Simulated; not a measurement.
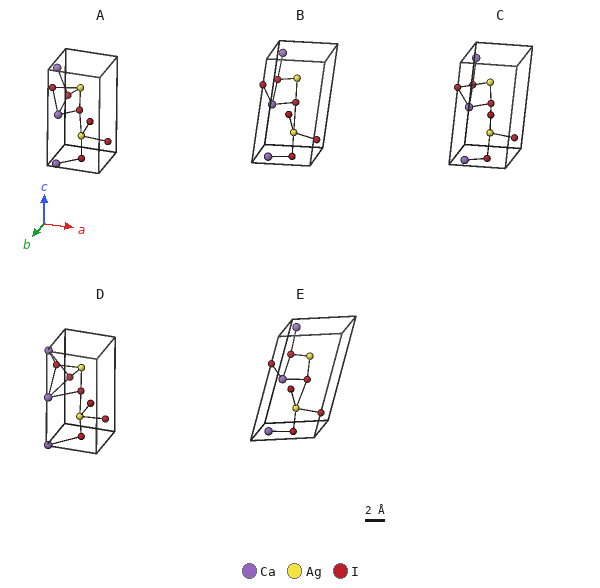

5 geometries from one relaxation of solid CaAgI3 (built on the KZnF3-221 type type), in shuffled order. Style: ball-and-stick. Shown: the cell of the calculation, reduced to other axes, from a free direction. Lengths and directions refer to the drawn axes.

Case: shaken.

Method: DFT, PBEsol, plane waves, PAW. Set-up: plane-wave cutoff 420 eV; k-point mesh 4 × 2 × 4; occupations fermi dirac; smearing width 0.05 eV; no spin polarisation; cell and atoms relaxed; force threshold 0.01 eV/Å; at most 120 steps.

Put them in the order of the run, from the start to the converged end.

D, A, C, B, E. They are steps 0, 6, 11, 24, 37, at +459 meV per atom, +233 meV per atom, +141 meV per atom, +48.1 meV per atom relative to the last. A Ca atom moves most relative to the cell: 2.23 Å along [3 0 1]. By element the largest moves are Ca 2.23 Å, I 1.65 Å, Ag 0.43 Å. Cell: a 5.635 → 7.307 Å (+29.7 %), b 5.745 → 4.474 Å (−22.1 %), c 11.052 → 13.041 Å (+18.0 %), α 89.9° → 90.1°, β 89.7° → 63.9°, γ 89.0° → 89.1°. Volume +7.0 %. Among the contacts that change: Ca–I 3.958 → 9.140 Å, Ca–I 3.881 → 7.224 Å, Ca–I 4.020 → 7.228 Å, Ca–I 4.020 → 6.396 Å. Bonds break: Ag–I (2.73 → 4.60 Å), Ag–I (2.88 → 4.60 Å). Among the angles between lasting bonds that change: I–Ca–I 93.4° → 174.0°, Ca–I–Ca 97.1° → 174.0°, Ag–I–Ag 168.0° → 105.8°. The space group stays P1 (No. 1). After 31 accepted moves (37 points after the start) the energy has fallen by 459 meV per atom. The largest force component goes from 1.7 to 0.0049 eV/Å. The pressure goes from 0.50 to 0.00 GPa. The line search rejected the trial steps at points 14, 18, 32 of the run. At 3 points the geometry stayed and the basis and grid were re-selected for the new cell (energy shift of 26.8 meV per atom at most each time).

The PBEsol relaxation behind this (10 atoms in its input) took 6.2 min (wall time) on one NVIDIA H100 GPU, with 2 threads of AMD EPYC 7R13 (Zen 3). The host was shared with other jobs. The program was a development build.
